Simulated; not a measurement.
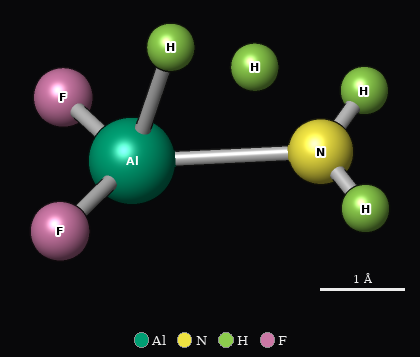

The input geometry (ball-and-stick view, seen at a tilt). Sticks mark near contacts. Bond lengths as drawn: Al–F 1.69 Å, Al–H 1.86 Å, Al–N 2.27 Å and H–N 1.06 Å.

Geometry relaxation of AlNH4F2

- system: AlNH4F2
- method: RKS B3LYP-D4/def2-SVP

The input holds or restrains some coordinates. It belongs to a series of runs on one base structure; here: pulled along the bonds that form and break, towards end A.

The input
```yaml
crystal:
  periodic: [false, false, false]
  atoms:
    - { symbol: Al, position_ang: [0.0, 0.0, 0.0] }
    - { symbol: "N", position_ang: [0.0, 0.0, 2.27] }
    - { symbol: H, position_ang: [-0.877, -0.2713, 2.8] }
    - { symbol: H, position_ang: [0.877, 0.2713, 2.8] }
    - { symbol: F, position_ang: [1.4635, 0.0, -0.845] }
    - { symbol: F, position_ang: [-1.4635, 0.0, -0.845] }
    - { symbol: H, position_ang: [-0.2326, 1.7497, 0.5865] }
    - { symbol: H, position_ang: [-0.1826, 1.3735, 1.5699] }
basis:
  gaussian: { orbitals: def2-SVP }
hamiltonian:
  xc: b3lyp
  dispersion: d4
relax:
  f_tol: 0.15
  max_steps: 25
  restrain:
    - { distance: [0, 6], at: 2.76, k: 30.0 }
    - { distance: [7, 1], at: 2.26, k: 30.0 }
    - { distance: [0, 1], at: 1.92, k: 30.0 }
    - { distance: [7, 6], at: 0.66, k: 30.0 }
output:
  orbitals: {}
```

Run on 1 thread of Arm Neoverse V1, 24 GiB of memory available, shared host.

Command:
```bash
dft run input.yaml --threads 1 --pin off --max-ram 2048MiB --backend cpu --events-out ev --progress --plain --runs-dir out
```

Log
```
The last accepted step is kept in [file] (removed where the run ends without a failure and the disk answers)
Engine: dft, aarch64-unknown-linux-gnu
Functional definition: B3LYP
  parameter a0 = 0.2
  parameter ax = 0.72
  parameter ac = 0.81
  exchange = (1 - a0 - ax)*slater_x + ax*b88_x + a0*exact_x
  correlation = (1 - ac)*vwn_rpa_c + ac*lyp_c
823 factors; integrals over basis functions are off by at most 3.4e-4 eV
mean field evaluation 1: about -13571.8845 eV, gradient 7.1e1 eV
mean field evaluation 2: about -13544.0582 eV, gradient 1.3e2 eV
mean field evaluation 4: about -13580.9535 eV, gradient 1.1e1 eV
mean field evaluation 8: about -13581.1600 eV, gradient 3.0e-2 eV
mean field -13581.15997378 eV, -499.0984233957 hartree, gradient 3.6e-5 eV, S^2 0.000000; 0 other end points of the search recorded, 0 dependent functions left out
the calculation of the forces begins
reference -13581.16022164 eV, -499.0984325041 hartree; 21, 21 occupied and 59, 59 virtual orbitals, 823 factors
relax step   1: F+E_penalty+E_count = -13581.34316625 eV  Δ(F+E_penalty+E_count) = +0.000e0 eV  max|allowed force component| = 2.127e0 eV/Å  E_restraint = 23.82775205 eV  max|allowed force component, restraints' pulls added| = 2.339e1 eV/Å  Δτ_max = 0.0000 Å  (25 SCF iters, accepted)
  distance Al 0 - H 6 = 1.8600 Å
  distance H 7 - N 1 = 1.5524 Å
  distance Al 0 - N 1 = 2.2700 Å
  distance H 7 - H 6 = 1.0541 Å
these checks for a lower state are left out or cut short: starts, cluster_reference, orbital_swaps, neighbouring_geometries, increment
823 factors; integrals over basis functions are off by at most 3.9e-4 eV
mean field evaluation 16: about -13580.5734 eV, gradient 1.1e1 eV
mean field -13581.33703220 eV, -499.1049301724 hartree, gradient 1.4e-5 eV, S^2 0.000000; 0 other end points of the search recorded, 0 dependent functions left out
[... from here on the field's lines of each further geometry are left out, up to the last ...]
relax step   2: F+E_penalty+E_count = -13581.52285268 eV  Δ(F+E_penalty+E_count) = -1.797e-1 eV  max|allowed force component| = 2.459e0 eV/Å  E_restraint = 10.13860163 eV  max|allowed force component, restraints' pulls added| = 1.541e1 eV/Å  Δτ_max = 0.1918 Å  (33 SCF iters, accepted)
relax step   3: F+E_penalty+E_count = -13581.91954854 eV  Δ(F+E_penalty+E_count) = -3.967e-1 eV  max|allowed force component| = 1.997e0 eV/Å  E_restraint = 2.04246418 eV  max|allowed force component, restraints' pulls added| = 8.866e0 eV/Å  Δτ_max = 0.1946 Å  (33 SCF iters, accepted)
relax step   4: F+E_penalty+E_count = -13582.66085035 eV  Δ(F+E_penalty+E_count) = -7.413e-1 eV  max|allowed force component| = 1.736e0 eV/Å  E_restraint = 0.13488607 eV  max|allowed force component, restraints' pulls added| = 2.970e0 eV/Å  Δτ_max = 0.1943 Å  (29 SCF iters, accepted)
relax step   5: F+E_penalty+E_count = -13583.11905122 eV  Δ(F+E_penalty+E_count) = -4.582e-1 eV  max|allowed force component| = 1.763e0 eV/Å  E_restraint = 0.11030003 eV  max|allowed force component, restraints' pulls added| = 7.805e-1 eV/Å  Δτ_max = 0.1997 Å  (26 SCF iters, accepted)
relax step   6: F+E_penalty+E_count = -13583.23619999 eV  Δ(F+E_penalty+E_count) = -1.171e-1 eV  max|allowed force component| = 2.040e0 eV/Å  E_restraint = 0.12553315 eV  max|allowed force component, restraints' pulls added| = 2.261e-1 eV/Å  Δτ_max = 0.2000 Å  (27 SCF iters, accepted)
relax step   7: F+E_penalty+E_count = -13583.27570225 eV  Δ(F+E_penalty+E_count) = -3.950e-2 eV  max|allowed force component| = 2.020e0 eV/Å  E_restraint = 0.14361186 eV  max|allowed force component, restraints' pulls added| = 3.695e-1 eV/Å  Δτ_max = 0.1433 Å  (26 SCF iters, accepted)
relax step   8: F+E_penalty+E_count = -13583.28531853 eV  Δ(F+E_penalty+E_count) = -9.616e-3 eV  max|allowed force component| = 1.937e0 eV/Å  E_restraint = 0.15067653 eV  max|allowed force component, restraints' pulls added| = 5.972e-1 eV/Å  Δτ_max = 0.1095 Å  (27 SCF iters, accepted)
relax step   9: F+E_penalty+E_count = -13583.27428418 eV  Δ(F+E_penalty+E_count) = +1.103e-2 eV  max|allowed force component| = 1.982e0 eV/Å  E_restraint = 0.13136733 eV  max|allowed force component, restraints' pulls added| = 2.034e-1 eV/Å  Δτ_max = 0.0831 Å  (27 SCF iters, accepted)
the calculation of the forces begins
reference -13583.08537744 eV, -499.1691806751 hartree; 21, 21 occupied and 59, 59 virtual orbitals, 823 factors
relax step  10: F+E_penalty+E_count = -13583.27106812 eV  Δ(F+E_penalty+E_count) = +3.216e-3 eV  max|allowed force component| = 1.999e0 eV/Å  E_restraint = 0.12487939 eV  max|allowed force component, restraints' pulls added| = 2.731e-2 eV/Å  Δτ_max = 0.0580 Å  (27 SCF iters, accepted)
```

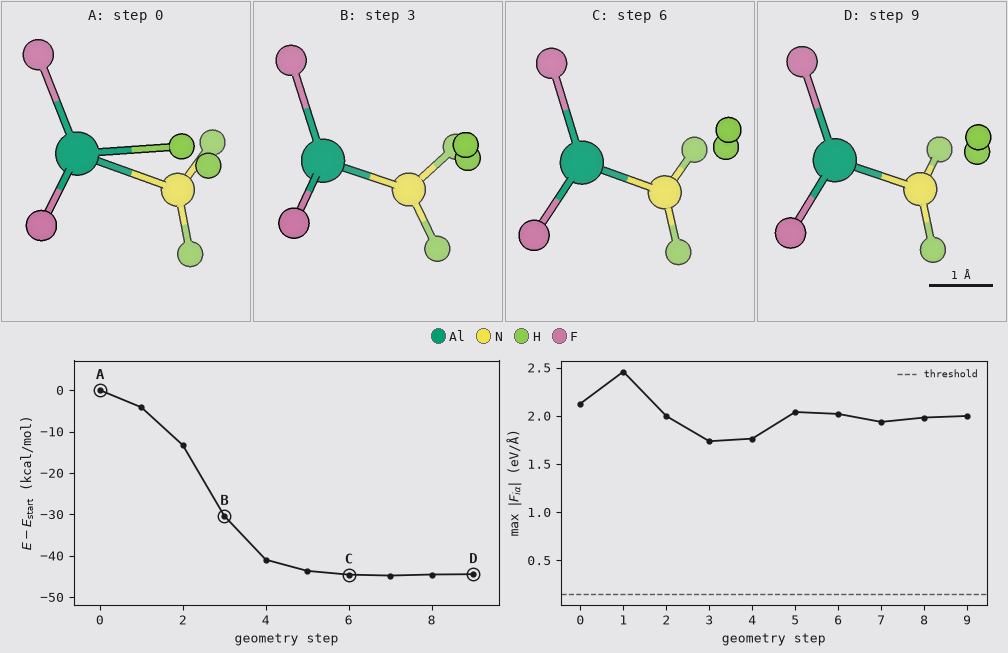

Frames of the restrained relaxation (ball-and-stick view, seen at a tilt) above the curves, on which the letters mark them (the first geometry is step 0 here and step 1 in the log).

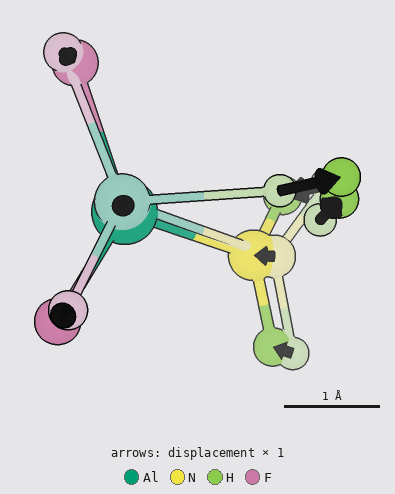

Start (faint) and end (solid) with the displacements as black arrows, at true length (ball-and-stick view, seen at a tilt). The two geometries are laid on each other by the best rigid fit. After 9 geometry steps the energy has fallen by 44.5 kcal/mol. Largest force component: 2.1 eV/Å at the start, 2 eV/Å at the end. The atom that moves furthest after the best rigid fit is H7 (0.77 Å). Largest moves by element: H 0.77 Å, F 0.46 Å, Al 0.30 Å, N 0.22 Å. Distances before and after: Al1–H7 1.860 → 2.757 Å, Al1–N2 2.270 → 1.855 Å, H7–H8 1.054 → 0.723 Å, N2–H3 1.060 → 1.016 Å. New bonds form: H7–H8 (1.05 → 0.72 Å). Among the angles that change: H3–N2–H4 120.0° → 110.8°, Al1–N2–H3 120.0° → 122.2°. (Atoms are counted from 1 in the order of the input.)

```
  distance Al 0 - H 6 = 2.7569 Å
  distance H 7 - N 1 = 2.2705 Å
  distance Al 0 - N 1 = 1.8549 Å
  distance H 7 - H 6 = 0.7230 Å
823 factors; integrals over basis functions are off by at most 4.4e-4 eV
mean field -13583.08513437 eV, -499.1691717422 hartree, gradient 6.2e-6 eV, S^2 0.000000; 1 other end points of the search recorded, 0 dependent functions left out
the calculation of the forces begins
reference -13583.08537744 eV, -499.1691806751 hartree; 21, 21 occupied and 59, 59 virtual orbitals, 823 factors
Total energy: -13583.27131119 eV, -499.1760136144 hartree
Atom 0 at     0.010159    -0.181910     0.221332 Å, force    -0.031855     0.142178     1.998620 eV/Å
Atom 1 at    -0.003400    -0.128263     2.075372 Å, force     0.061046    -0.361170    -1.836092 eV/Å
Atom 2 at    -0.810040    -0.419246     2.619870 Å, force    -0.009768    -0.001541    -0.004400 eV/Å
Atom 3 at     0.849542    -0.217270     2.619886 Å, force     0.006751     0.005043     0.007473 eV/Å
Atom 4 at     1.432085    -0.035041    -0.611983 Å, force     0.011238     0.001924    -0.007911 eV/Å
Atom 5 at    -1.403367    -0.380762    -0.615473 Å, force    -0.014003     0.004283    -0.017251 eV/Å
Atom 6 at    -0.267142     2.506215     0.767088 Å, force    -0.110225     1.295383    -1.307828 eV/Å
Atom 7 at    -0.223037     1.979477     1.260309 Å, force     0.086817    -1.086100     1.167388 eV/Å
Dipole moment:     0.010681    -0.084480     0.497587 e Å
```

Trajectory as extended XYZ (Å, eV, eV/Å), 10 frames, from step=1 to step=10
```
8
Properties=species:S:1:pos:R:3:forces:R:3 step=1 energy=-13581.34317
Al    0.0000    0.0000    0.0000   -0.1008   2.0100   1.9056
N     0.0000    0.0000    2.2700   -0.2901   1.2348  -2.1266
H    -0.8770   -0.2713    2.8000    1.7424   0.2892  -0.2829
H     0.8770    0.2713    2.8000   -1.4638  -1.0617  -0.3362
F     1.4635    0.0000   -0.8450   -0.7663  -0.4837   0.6451
F    -1.4635    0.0000   -0.8450    0.7366  -0.7469   0.5662
H    -0.2326    1.7497    0.5865    0.2727  -0.0083   0.6995
H    -0.1826    1.3735    1.5699   -0.1308  -1.2335  -1.0708
8
Properties=species:S:1:pos:R:3:forces:R:3 step=2 energy=-13581.52285
Al    0.0132   -0.1481    0.0406   -0.2824   1.4772   2.4587
N     0.0184   -0.1019    2.2302    0.0552   0.0897  -1.6377
H    -0.8620   -0.2704    2.7950    1.6021   0.0817  -0.7243
H     0.8591    0.2582    2.7905   -1.6297  -1.0904  -0.9911
F     1.4568   -0.0059   -0.8364   -0.9803  -0.4035   0.7729
F    -1.4485   -0.0088   -0.8324    1.2553  -0.5882   0.9057
H    -0.2501    1.9034    0.6998    0.0723   0.2960   0.3016
H    -0.2021    1.4966    1.4491   -0.0924   0.1374  -1.0858
8
Properties=species:S:1:pos:R:3:forces:R:3 step=3 energy=-13581.91955
Al    0.0277   -0.3045    0.1162   -0.4354   1.9975   1.9570
N     0.0418   -0.2358    2.1754    0.2637   0.1854  -1.0173
H    -0.8367   -0.2748    2.7720    1.3811  -0.0798  -1.1868
H     0.8280    0.2360    2.7584   -1.6032  -1.2575  -1.5796
F     1.4329   -0.0125   -0.8138   -1.1231  -0.6478   1.0327
F    -1.4150   -0.0182   -0.8038    1.5797  -0.8350   1.2544
H    -0.2704    2.0610    0.7647   -0.1656   1.5166  -1.7760
H    -0.2235    1.6720    1.3675    0.1027  -0.8794   1.3157
8
Properties=species:S:1:pos:R:3:forces:R:3 step=4 energy=-13582.66085
Al    0.0366   -0.3435    0.2058   -0.4237   1.7354   0.7278
N     0.0536   -0.3123    2.1102    0.1435   0.4105  -0.4912
H    -0.8051   -0.2896    2.7091    0.7848  -0.2309  -0.9844
H     0.7967    0.1853    2.6841   -0.8840  -0.9974  -1.2422
F     1.4064   -0.0617   -0.7645   -0.7883  -0.5873   0.9977
F    -1.3731   -0.0788   -0.7498    1.2112  -0.7569   1.1981
H    -0.2947    2.2488    0.8082   -0.2037   1.6989  -1.7364
H    -0.2356    1.7750    1.3332    0.1603  -1.2724   1.5306
8
Properties=species:S:1:pos:R:3:forces:R:3 step=5 energy=-13583.11905
Al   -0.0377   -0.2199    0.1924    0.8092   0.0813   1.7634
N     0.0783   -0.3025    2.0588   -0.5639   0.0261  -1.5589
H    -0.7733   -0.2537    2.6234    0.1952  -0.1222  -0.1179
H     0.8538    0.0882    2.6062   -0.1800  -0.2621  -0.4498
F     1.4218   -0.1392   -0.6127   -0.3199  -0.0156   0.1248
F    -1.3950   -0.2608   -0.7658    0.0746  -0.0926   0.3817
H    -0.2433    2.4067    0.9191    0.0661   1.4559  -1.0330
H    -0.3197    1.8043    1.3151   -0.0813  -1.0708   0.8898
8
Properties=species:S:1:pos:R:3:forces:R:3 step=6 energy=-13583.23620
Al   -0.0112   -0.2060    0.2010    0.1110   0.0716   2.0396
N     0.0024   -0.2351    2.0530   -0.1936  -0.2503  -1.9878
H    -0.7928   -0.4516    2.6444   -0.0409   0.0099  -0.0440
H     0.7956    0.0585    2.6061    0.2261  -0.0689   0.0746
F     1.4178   -0.0705   -0.6241   -0.0126   0.0098   0.0032
F    -1.4131   -0.3320   -0.6680   -0.0353  -0.0682   0.0406
H    -0.2497    2.4671    0.8489   -0.1677   1.5221  -1.2241
H    -0.1643    1.8927    1.2752    0.1131  -1.2260   1.0977
8
Properties=species:S:1:pos:R:3:forces:R:3 step=7 energy=-13583.27570
Al   -0.0274   -0.1860    0.2018   -0.0720  -0.0436   2.0198
N    -0.0396   -0.1796    2.0521   -0.1221  -0.2838  -1.7565
H    -0.8085   -0.4979    2.6387    0.0802   0.0464  -0.1415
H     0.7967   -0.0265    2.6047    0.0850  -0.0463   0.0117
F     1.3936    0.0216   -0.6185    0.0081   0.0388  -0.0338
F    -1.4213   -0.4737   -0.6486    0.0684   0.0507   0.0505
H    -0.1604    2.5046    0.8115    0.0046   1.2038  -1.1232
H    -0.1483    1.9608    1.2947   -0.0521  -0.9661   0.9730
8
Properties=species:S:1:pos:R:3:forces:R:3 step=8 energy=-13583.28532
Al   -0.0016   -0.1899    0.2134   -0.2685   0.1060   1.9369
N    -0.0190   -0.1663    2.0653    0.2455  -0.3150  -1.5637
H    -0.8081   -0.4467    2.6447    0.0966   0.0208  -0.1317
H     0.8421   -0.1253    2.6170   -0.2862  -0.0363  -0.1903
F     1.4199   -0.0009   -0.6101    0.0279  -0.0107  -0.0259
F    -1.4177   -0.3906   -0.6336    0.1972   0.0046   0.1028
H    -0.1898    2.5001    0.7831    0.0577   1.0239  -0.9787
H    -0.2410    1.9429    1.2566   -0.0703  -0.7933   0.8506
8
Properties=species:S:1:pos:R:3:forces:R:3 step=9 energy=-13583.27428
Al    0.0033   -0.1791    0.2388   -0.0173   0.2026   1.8150
N    -0.0134   -0.1115    2.0910    0.0261  -0.3496  -1.9822
H    -0.8047   -0.4760    2.6094   -0.0634  -0.0190   0.1278
H     0.8472   -0.2083    2.6176    0.0765  -0.0150   0.1185
F     1.4197   -0.0229   -0.6042    0.0120  -0.0065   0.0196
F    -1.4042   -0.3807   -0.6095   -0.0100  -0.0110   0.0249
H    -0.2465    2.5166    0.7508   -0.0666   1.2127  -1.2521
H    -0.2166    1.9850    1.2425    0.0426  -1.0143   1.1284
8
Properties=species:S:1:pos:R:3:forces:R:3 step=10 energy=-13583.27107
Al    0.0102   -0.1819    0.2213   -0.0319   0.1422   1.9986
N    -0.0034   -0.1283    2.0754    0.0610  -0.3612  -1.8361
H    -0.8100   -0.4192    2.6199   -0.0098  -0.0015  -0.0044
H     0.8495   -0.2173    2.6199    0.0068   0.0050   0.0075
F     1.4321   -0.0350   -0.6120    0.0112   0.0019  -0.0079
F    -1.4034   -0.3808   -0.6155   -0.0140   0.0043  -0.0173
H    -0.2671    2.5062    0.7671   -0.1102   1.2954  -1.3078
H    -0.2230    1.9795    1.2603    0.0868  -1.0861   1.1674
```

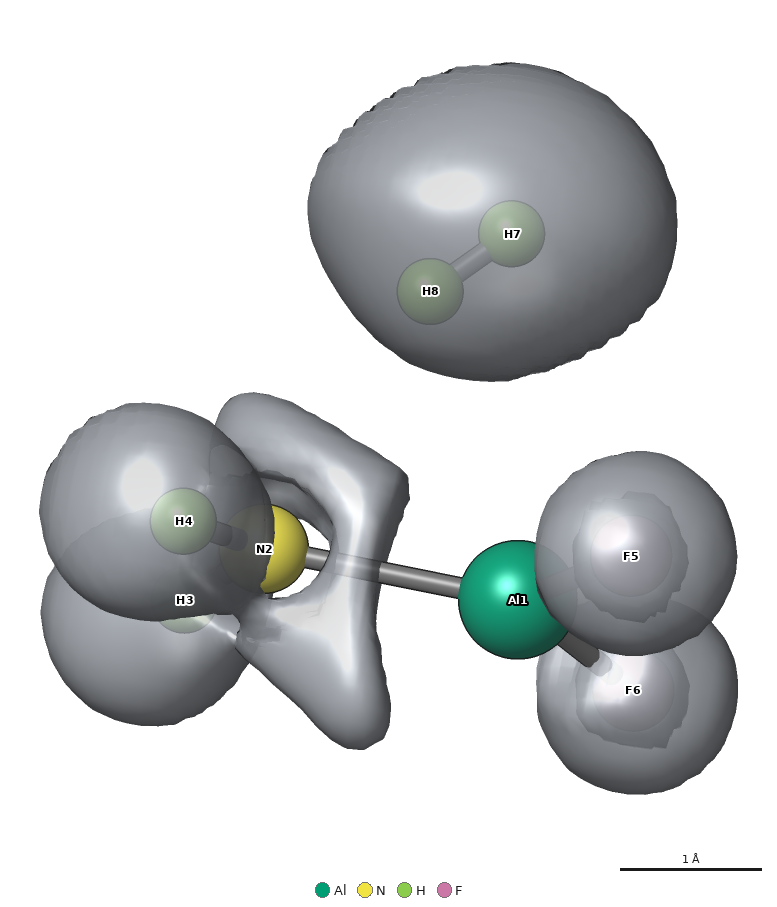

Isosurface of the electron localisation function at 0.8 (grey), seen at a tilt. Core shells and regions of very low density are left out. Profiles from the grid: Al1···H8 (2.41 Å): the ELF is only about 0.20 between them; a non-bonded, intermolecular contact. Al–F (1.65 Å): the ELF peaks at about 0.85 in the valence shell of F, 0.6 Å from its nucleus, and is about 0.30 at the midpoint.

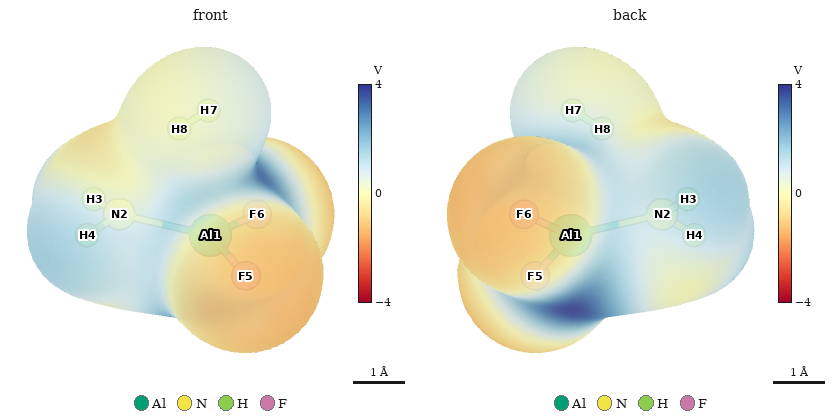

The molecular electrostatic potential painted on the density surface at 0.002 e/bohr³, seen at a tilt and from behind; red is negative and blue positive.

Key numbers

| quantity | value |
| --- | --- |
| outcome | converged under the restraints of the input |
| total energy | −13583.2713 eV |
| mean-field energy | −13583.0854 eV |
| largest force (length of the vector) at the end, held atoms and coordinates included | 2.004 eV/Å |
| wall time | 30 s |
| peak memory | 0.15 GiB |
